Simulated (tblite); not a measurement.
**Run report: C$_{5}$H$_{13}$FS$_{2}$Si, frequency calculation**

The run: frequency calculation of C$_{5}$H$_{13}$FS$_{2}$Si. Method and program: GFN2-xTB harmonic vibrations, gas phase (tblite 0.8.0).

It belongs to a series of runs on one base structure; here: H on Si replaced by SCH3.

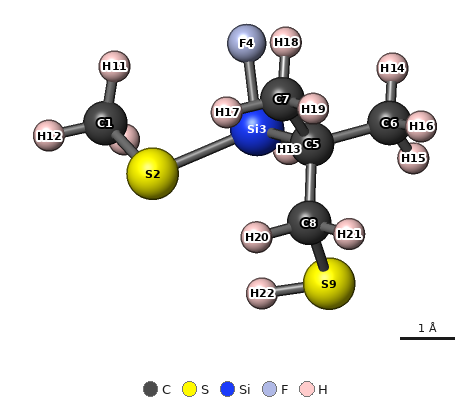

**Figure 1.** The input geometry (ball-and-stick view, seen at a tilt; atoms are numbered from 1 in the order of the input).

The input:
```
{"job": {"kind": "ir", "xc": "GFN2-xTB", "basis": "xTB"}, "charge": 0, "multiplicity": 1}
C      3.521340     0.049672     0.855010
S      1.829650     0.549039     1.290029
Si     0.844119     0.018991    -0.535353
F      1.421912    -1.430398    -0.973167
C     -1.021193    -0.195938    -0.209972
C     -1.741752    -0.354199    -1.547519
C     -1.272867    -1.436114     0.655144
C     -1.580083     1.020361     0.525383
S     -1.105762     2.600955    -0.264207
H      3.903933     0.709336     0.083169
H      3.516057    -0.978519     0.510538
H      4.117480     0.142252     1.756333
H      1.252869     0.865107    -1.640722
H     -1.308465    -1.167378    -2.124599
H     -1.666563     0.560186    -2.131957
H     -2.797329    -0.570660    -1.387006
H     -0.751648    -1.359815     1.607982
H     -0.927809    -2.330689     0.141825
H     -2.337942    -1.545572     0.856147
H     -1.226575     1.058568     1.554287
H     -2.670971     1.003667     0.521986
H     -0.008812     2.810536     0.455821
```

The first line tells a small driver script what to run in tblite; the rest is the geometry in Å.

Launched with:
```bash
OMP_NUM_THREADS=1 python <driver script> task.json out
```

What the program printed:
```
mode    cm-1     km/mol
  1      43.0      0.71
  2      49.3      4.17
  3      69.8      5.96
  4      85.5      5.30
  5     124.0      0.21
  6     135.7      9.28
  7     158.6      9.64
  8     167.8     11.23
  9     205.2      6.94
 10     228.3      4.35
 11     237.7     28.44
 12     255.5      1.66
 13     273.4     12.39
 14     294.1      5.30
 15     336.6      1.00
 16     382.3      9.42
 17     442.8      7.22
 18     514.3     55.25
 19     598.2     26.14
 20     657.9    276.16
 21     692.8     93.77
 22     731.2      3.47
 23     747.6     10.58
 24     788.6    142.16
 25     790.4     65.92
 26     904.2     31.19
 27     942.6      5.41
 28     954.6      0.35
 29     965.6      2.99
 30     972.1      0.51
 31     984.8      7.91
 32    1026.1      3.71
 33    1108.2      0.37
 34    1170.8      6.26
 35    1215.8      0.81
 36    1246.9      5.30
 37    1263.5      7.71
 38    1325.0      3.49
 39    1410.4      7.32
 40    1425.7      6.95
 41    1444.8      2.47
 42    1451.2      4.44
 43    1455.8      7.41
 44    1492.9      2.10
 45    1498.0      2.58
 46    1506.7      4.09
 47    1508.9      3.41
 48    2361.5    195.73
 49    2448.8    110.27
 50    2981.7     13.46
 51    3001.4     10.23
 52    3006.9      0.21
 53    3011.0     83.65
 54    3022.0     26.31
 55    3031.1     19.53
 56    3036.2     21.97
 57    3039.0     24.53
 58    3039.9     10.83
 59    3052.3      4.07
 60    3063.4      1.60
```

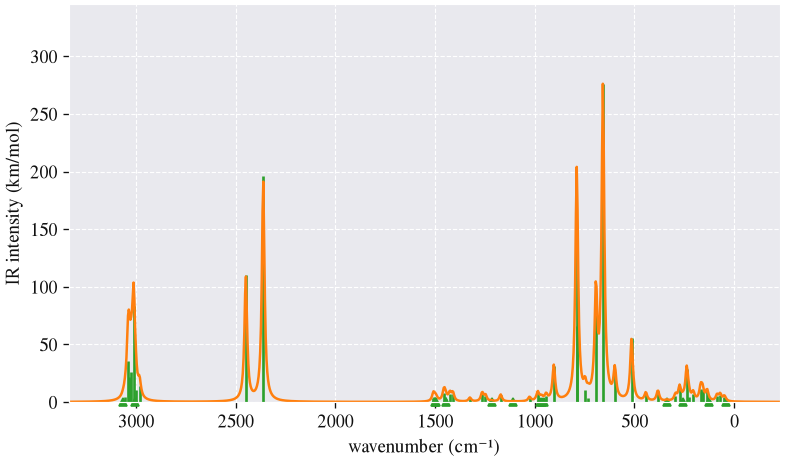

**Figure 2.** Harmonic infrared spectrum, unscaled: sticks (degenerate modes added up, dark ones marked on the axis) with a Lorentzian envelope of 16 cm⁻¹ full width, scaled to the tallest stick. 60 modes from 43 to 3063 cm⁻¹, none imaginary. The strongest line is at 658 cm⁻¹ (276 km/mol).

Key numbers:

| quantity | value |
| --- | --- |
| outcome | converged |
| total energy | −826.5024 eV |
| zero-point energy | 106.3320 kcal/mol |
| hardware | 1 CPU thread, shared host |
| wall time | 2.1 s |
| peak memory | 0.18 GiB |

Hardware used: one thread of Arm Neoverse N1. The machine was shared with other jobs.
